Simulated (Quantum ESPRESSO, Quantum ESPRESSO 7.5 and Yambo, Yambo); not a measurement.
**BiTeBr (1T monolayer (Janus)): one start, several treatments of the self-energy**

Aim: compare treatments of exchange, screening and correlation for the gap of BiTeBr (1T monolayer (Janus)).

Method: PBE and many-body steps on it, plane waves, in Quantum ESPRESSO 7.5 and Yambo 5.3.0.

## Step 1: The structure

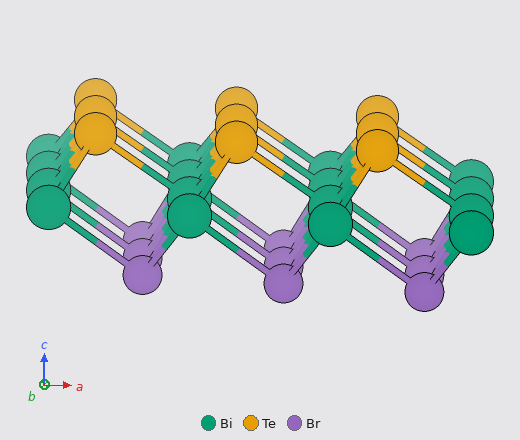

The cell as given, nearly edge on (bismuth teal, tellurium orange, bromine purple). 3×3×1 cells are drawn. Some periodic images of atoms are drawn too.

The cell holds 3 atoms: 1 Bi, 1 Te and 1 Br. Its edges and angles: a = 4.349 Å, b = 4.349 Å, c = 16.000 Å, α = 90.0°, β = 90.0°, γ = 120.0°. Vacuum lies along c.

The structure was relaxed with PBE. The runs that relaxed it are not among those shown. Spin-orbit coupling is left out unless a step names it.

## Step 2: Empty states on the mesh, 6×6×1 mesh, 380 bands

This step: Quantum ESPRESSO 7.5; DFT, PBE, plane waves, norm-conserving pseudopotentials.

The sums over transitions need many empty states on a uniform mesh; this step solves for them.

pw.in reads:

```
&control
  calculation = 'nscf'
  prefix = 'x'
  outdir = 'o'
  pseudo_dir = 'pseudo'
/
&system
  ibrav = 0
  nat = 3
  ntyp = 3
  ecutwfc = 88.0
  nbnd = 380
  force_symmorphic = .true.
/
&electrons
  conv_thr = 1e-9
  electron_maxstep = 80
  diago_full_acc = .true.
  diago_thr_init = 5e-6
/
ATOMIC_SPECIES
  Bi 208.98 Bi.upf
  Te 127.6 Te.upf
  Br 79.904 Br.upf
CELL_PARAMETERS angstrom
  4.3492585185 -0.0000000001 0.0000000000
  -2.1746292591 3.7665683647 0.0000000000
  0.0000000000 0.0000000000 16.0000000000
ATOMIC_POSITIONS crystal
  Bi 0.0000000000 0.0000000000 0.5014237274
  Te 0.3333333333 0.6666666667 0.6107572667
  Br 0.6666666667 0.3333333333 0.3878190059
K_POINTS automatic
  6 6 1 0 0 0
```

Started as:

```
$ OMP_NUM_THREADS=1 mpirun -n 8 pw.x -nk 4 -in pw.in > pw.out
```

What it wrote:

```text
Program PWSCF v.7.5 starts

     This program is part of the open-source Quantum ESPRESSO suite
     for quantum simulation of materials; please cite
         "P. Giannozzi et al., J. Phys.:Condens. Matter 21 395502 (2009);
         "P. Giannozzi et al., J. Phys.:Condens. Matter 29 465901 (2017);
         "P. Giannozzi et al., J. Chem. Phys. 152 154105 (2020);
     in publications or presentations arising from this work. More details at

     Atomic positions and unit cell read from directory:
     o/x.save/

     Message from routine setup:
[...]
18.0265  18.1372  18.3894  18.8417  19.2005  19.4555  19.8134  19.8317
     [... 36 further rows ...]
    67.5369  67.6670  67.8105  67.8644  67.8762  68.1304  68.2306  68.2560
    68.5568  68.7054  68.7615  68.9448

          k =-0.0000-0.5774 0.0000 ( 24662 PWs)   bands (ev):

     [... further k-points ...]

     highest occupied, lowest unoccupied level (ev):    -0.7034    0.9401

     XML data file, pseudopotentials, collected wavefunctions

=------------------------------------------------------------------------------=
   JOB DONE.
=------------------------------------------------------------------------------=
```

The job ended after 2.6 min (8 MPI ranks of Arm Neoverse V2, shared host; peak memory 3.7 GiB; 21 min of CPU time).

Numbers from this step:

```yaml
gap: 1.644 eV
k_of_the_valence_top: 0, 0.1667, 0
k_of_the_conduction_bottom: 0, 0, 0
least_direct_gap: 1.818 eV
k_points_computed: 7
lowest_point_of_the_top_converged_band_above_the_valence_top: 69.5591 eV
```

On this mesh the gap is 1.644 eV.

The density comes from a self-consistent run that is not shown.

## Step 3: Conversion and set-up

This step: Yambo 5.3.0; conversion and set-up on PBE, plane waves, norm-conserving pseudopotentials.

The states are converted to the many-body program's format and the q mesh is built.

Started as:

```
$ (cd o/x.save; p2y > p2y.log; mv SAVE ../..); yambo > setup.log
```

What it wrote:

```text
 Yambo, version 5.3.0

 [02] CORE Variables Setup
 =========================

  [02.01] Unit cells
  ==================

  Cell kind             :  HCP
  Atoms in the cell     :  Bi  Te  Br
  number of Bi atoms    :  1
  number of Te atoms    :  1
  number of Br atoms    :  1

  List of atomic masses
  Mass of Bi    :  208.9800
  Mass of Te    :  127.6000
  Mass of Br    :  79.90400

  List of atomic coordinates    : [cc]
  Bi1       :   0.00000   0.00000  15.16086  order 1
  Te1       : -0.22197E-09   4.7452       18.467      order 2
[...]
BZ  Q-points                                      :   36

 K/Q-points units:
 rlu = crystal or reduced units; cc = cartesian coordinates; iku = interal k-units

 Q [1]          [rlu]:  0.000000  0.000000  0.000000
 Q [2]          [rlu]: -0.27545E-17  0.16667       0.0000
 Q [3]          [rlu]: -0.55089E-17  0.33333       0.0000
 Q [4]          [rlu]:  0.82634E-17 -0.50000       0.0000
 Q [5]          [rlu]:  0.166667  0.166667  0.000000
 Q [6]          [rlu]:  0.166667  0.333333  0.000000
 Q [7]          [rlu]:  0.333333  0.333333  0.000000

  [03.01] X indexes
  =================

   [03.01.01] Sigma indexes
   ========================

 [06] Game Over & Game summary
```

## Step 4: G0W0, Godby-Needs plasmon pole

Now the one-shot GW correction: screening in the RPA, then the self-energy of the levels asked for.

This step: G0W0 on PBE, plane waves, norm-conserving pseudopotentials.

gw2.in reads:

```
HF_and_locXC
gw0
dyson
ppa
em1d
rim_cut
rim_w
RandQpts= 3000000
RandGvec= 100 RL
CUTGeo= "slab z"
RandGvecW= 9 RL
EXXRLvcs= 88 Ry
VXCRLvcs= 352 Ry
Chimod= "HARTREE"
% BndsRnXp
 1 | 194 |
%
NGsBlkXp= 8 Ry
% LongDrXp
 1 | 1 | 0 |
%
% GbndRnge
 1 | 194 |
%
DysSolver= "n"
ExtendOut
PPAPntXp= 27.21138 eV
% QPkrange
 2 | 2 | 31 | 34 |
 1 | 1 | 31 | 34 |
%
```

Started as:

```
$ OMP_NUM_THREADS=1 mpirun -n 8 yambo -F gw2.in -J gw2 -C gw2 > gw2.log
```

What it wrote:

```text
 Yambo, version 5.3.0

 [02] CORE Variables Setup
 =========================

  [... cell, symmetries and grids as in the set-up ...]

  [02.05] Energies & Occupations
  ==============================

  [X] === General ===
  [X] Electronic Temperature                        :  0.000000  0.000000 [eV K]
  [X] Bosonic    Temperature                        :  0.000000  0.000000 [eV K]
  [X] Finite Temperature mode                       : no
  [X] El. density                                   :  0.24417E+24 [cm-3]
  [X] Fermi Level                                   : -0.703440 [eV]

  [X] === Gaps and Widths ===
  [X] Conduction Band Min                           :  1.643561 [eV]
  [X] Valence Band Max                              :  0.000000 [eV]
  [X] Filled Bands                                  :   32
  [X] Empty Bands                                   :    33   380
  [X] Direct Gap                                    :  1.818147 [eV]
  [X] Direct Gap localized at k                     :  1
  [X] Indirect Gap                                  :  1.643561 [eV]
  [X] Indirect Gap between kpts                     :  2  1
  [X] Last valence band width                       :  0.684157 [eV]
  [X] 1st conduction band width                     :  1.460528 [eV]

 [03] Transferred momenta grid and indexing
 ==========================================

 IBZ Q-points                                      :   7
 BZ  Q-points                                      :   36

 K/Q-points units:
 rlu = crystal or reduced units; cc = cartesian coordinates; iku = interal k-units

 Q [1]          [rlu]:  0.000000  0.000000  0.000000
 Q [2]          [rlu]: -0.27545E-17  0.16667       0.0000
 Q [3]          [rlu]: -0.55089E-17  0.33333       0.0000
 Q [4]          [rlu]:  0.82634E-17 -0.50000       0.0000
 Q [5]          [rlu]:  0.166667  0.166667  0.000000
 Q [6]          [rlu]:  0.166667  0.333333  0.000000
 Q [7]          [rlu]:  0.333333  0.333333  0.000000

 [04] Coloumb potential Random Integration (RIM)
 ===============================================

 Performing RIM of v_slab

  [04.01] RIM initialization
  ==========================

  * Diagonal components only detected *

  8 x (sBL volume)        :  0.031164 [a.u.]
  sBZ random points       :  3000000
  Points outside the sBZ  :  24000829
  RL volume               :  0.140237 [a.u.]
  Integrated volume       :  0.140232 [a.u.]

  [04.02] RIM integrals
  =====================

  Gamma point sphere radius             :  0.034545 [a.u.]
  Points outside the sphere             :  2398884
  [Int_sBZ(q=0) 1/q^2]*(Vol_sBZ)^(-1/3) =:  7.450187
                                 should be <:  7.795600

  Summary of Coulomb integrals for non-metallic bands |Q|[au] RIM/Bare

  Q [1] 0.100000E-4 0.955691 * Q [2] 0.147124 0.980417
  Q [5] 0.254826 1.019411 * Q [3] 0.294248 1.020134
  Q [6] 0.389254 1.016611 * Q [4] 0.441372 1.014170
  Q [7] 0.509653 1.011101
  Non-periodic chartesian directions : none
  Optical renormalization            :  30.23562 [au]
  Polarizability dimension           : length

 [05] Coloumb potential CutOffslab
 =================================

 Cut directionsZ
 Slab Cutoff:Z
 Symmetry test passed : yes

 [06] Dipoles
 ============

  [06.01] Setup: observables and procedures
  =========================================

  [WARNING] [x,Vnl] slows the Dipoles computation. To neglect it rename the ns.kb_pp file

 [07] Dynamic Dielectric Matrix (PPA)
 ====================================

 [SLK-Inversion]  Pools        :  2
 [SLK-Inversion]  BLACS grid   :  2  2

 [WR./gw2//ndb.pp]---------------------------------------------------------------
  Brillouin Zone Q/K grids (IBZ/BZ)                :    7   36    7   36
  RL vectors                                       :  28517 [WF]
  Coulomb cutoff potential                         : slab z
  Electronic Temperature                           :  0.000000 [K]
  Bosonic    Temperature                           :  0.000000 [K]
[...]
X Time ordering                                  : R
  X Hxc Kernel                                     : HARTREE
  X Drude frequency                                :  0.000000  0.000000
  X poles                                          :  100.0000 [o/o]
  RL vectors in the sum                            :  28517
  [r,Vnl] included                                 : yes
  Field direction                                  :  0.707107E-5  0.707107E-5   0.00000
  BZ energy Double Grid                            : no
  BZ energy DbGd points                            : 0
  BZ Q point size factor                           : -1.000000
  X Optical Averaged directions                    : none

 [08] Local Exchange-Correlation + Non-Local Fock
 ================================================

 [VXC] Plane waves :  197395
 [EXS] Plane waves :  24691

 QP @ state[ 1 ] K range:  1  2
 QP @ state[ 1 ] b range:   31   34

 [xc] Functional : Perdew, Burke & Ernzerhof(X)+Perdew, Burke & Ernzerhof(C)
 [xc] LIBXC used to calculate xc functional
  PP Number of Atomic Species                      :  3
  NLCC RL compoments                               :  197395
  PP Number of Atomic Species                      :  3
  NLCC RL compoments                               :  197395

 [xc] E_xc :  -49.85618 [Ha]
      E_xc :  -99.71237 [Ry]

  Local XC kind (lXC) : Perdew, Burke & Ernzerhof(X)+Perdew, Burke & Ernzerhof(C)
  Non-Local XC kind (nlXC) : Hartree-Fock

  Corrections @ K [1] :  [eV]
 <31|nlXC|31> = -14.65953 -0.44586E-17 <31|lXC|31> = -12.86751  0.18882E-15
 <32|nlXC|32> = -14.65952  0.61822E-18 <32|lXC|32> = -12.86751 -0.64359E-34
 <33|nlXC|33> = -8.060029  0.18362E-17 <33|lXC|33> = -11.13327  0.37763E-15
 <34|nlXC|34> = -8.872360  0.39884E-17 <34|lXC|34> = -12.15704  0.37763E-15

  Corrections @ K [2] :  [eV]
 <31|nlXC|31> = -15.28943  0.21150E-17 <31|lXC|31> = -13.03837  0.94408E-16
 <32|nlXC|32> = -15.13268  0.19548E-17 <32|lXC|32> = -13.03185 -0.94408E-16
 <33|nlXC|33> = -8.267625  0.17739E-17 <33|lXC|33> = -11.38558 -0.18882E-15
 <34|nlXC|34> = -9.020184 -0.38648E-18 <34|lXC|34> = -12.43889  0.18882E-15

 [09] Dyson equation: Newton solver
 ==================================

  [09.01] RIM-W interpolation
  ===========================

  [WARNING] RIM-W works only for 2D semiconductors with slab cutoff
  Found compatible q grid: 2D
  q_min[ 1 ]:  0.16667      0.49973E-11   0.0000     [rlu]
   0.166667  0.083333  0.000000 [iku]
  q_min[ 2 ]:  0.27545E-17  0.16667       0.0000     [rlu]
   0.44249E-11  0.16667       0.0000     [iku]
  G-vectors :   9
  G-vectors loaded:   61
  Number of interpolated frequencies:  2

  Evaluating coefficients q = 0
  Evaluating coefficients q = 0

  [09.02] RIM-W integrals
  =======================

  8 x (sBL volume)        :  0.031164 [a.u.]
  sBZ random points       :  3000000
  Points outside the sBZ  :  24000829
  RL volume               :  0.140237 [a.u.]
  Integrated volume       :  0.140232 [a.u.]

  [09.03] RIM integrals
  =====================

  Comparison between head Wc = W - v averages: < Wc > [au] RIM-W/RIM

   < -Wc [Q = 1] > 0.288281E-1 0.364872E-4 * < -Wc [Q = 2] > 0.005118 0.004975
   < -Wc [Q = 3] > 0.100318E-2 0.986478E-3 * < -Wc [Q = 4] > 0.349004E-3 0.345804E-3
   < -Wc [Q = 5] > 0.001444 0.001416 * < -Wc [Q = 6] > 0.486087E-3 0.480798E-3
   < -Wc [Q = 7] > 0.231360E-3 0.229366E-3

  Comparison between head Wc = W - v averages: < Wc > [au] RIM-W/RIM

   < -Wc [G = 1,G`=0] > 0.288281E-1 0.364872E-4 * < -Wc [G = 2,G`=0] >-0.001489 0.000000
   < -Wc [G = 3,G`=0] >-0.001488 0.000000 * < -Wc [G = 4,G`=0] >-0.229330E-4  0.00000
   < -Wc [G = 5,G`=0] >-0.229634E-4  0.00000 * < -Wc [G = 6,G`=0] > 0.121774E-3  0.00000
   < -Wc [G = 7,G`=0] > 0.121807E-3  0.00000 * < -Wc [G = 8,G`=0] >-0.141319E-4  0.00000
   < -Wc [G = 9,G`=0] >-0.141329E-4  0.00000

 [10] G0W0 (W PPA)
 =================

 [  GW  ] Bands range     :    1  194
 [GW/PPA] G damping       :  0.100000 [eV]

 QP @ state[ 1 ] K range:  1  2
 QP @ state[ 1 ] b range:   31   34

  Sc/G bands                                       :    1  194
  Sc/G damping                                     :  0.100000 ev
  Sc bands terminator                              : no
  Sx RL components                                 :  24691

  QP @ state[ 1 ] K range                          :  1  2
  QP @ state[ 1 ] b range                          :   31   34
  GF energies kind                                 : Perdew, Burke & Ernzerhof(X)+Perdew, Burke & Ernzerhof(C)
  GF WF`s kind                                     : Perdew, Burke & Ernzerhof(X)+Perdew, Burke & Ernzerhof(C)
  Xs energies kind                                 : Perdew, Burke & Ernzerhof(X)+Perdew, Burke & Ernzerhof(C)
  Xs WF`s kind                                     : Perdew, Burke & Ernzerhof(X)+Perdew, Burke & Ernzerhof(C)

 [14] Game Over & Game summary
```

Numbers from this step:

```yaml
g0w0_gap_on_the_points_computed: 2.842 eV
starting_gap_on_the_mesh: 1.644 eV
k_of_the_valence_top: 0, 0.1667, 0
k_of_the_conduction_bottom: 0, 0, 0
least_direct_g0w0_gap_on_the_computed_points: 2.877 eV
z_at_the_valence_top: 0.7611
z_at_the_conduction_bottom: 0.7775
```

The gap on the mesh goes from 1.64 eV to 2.84 eV, a correction of +1.20 eV.

[end of part 1 of 2]

[Paths, hosts, dates, memory and timing lines, banners, echoed tables and standing remarks are left out of the program output.]

[Logs are printed without paths, hosts, clocks, repeated set-up lines and the standing remarks that a program may print on its own settings, such as how far it seeks lower states.]

[Runs of the session that timed out or met a known fault of the program may be left out.]

[Hosts, paths, dates, database ids (printed as entryN), source tags and the programs' standing remarks are cut or masked in the printed files.]
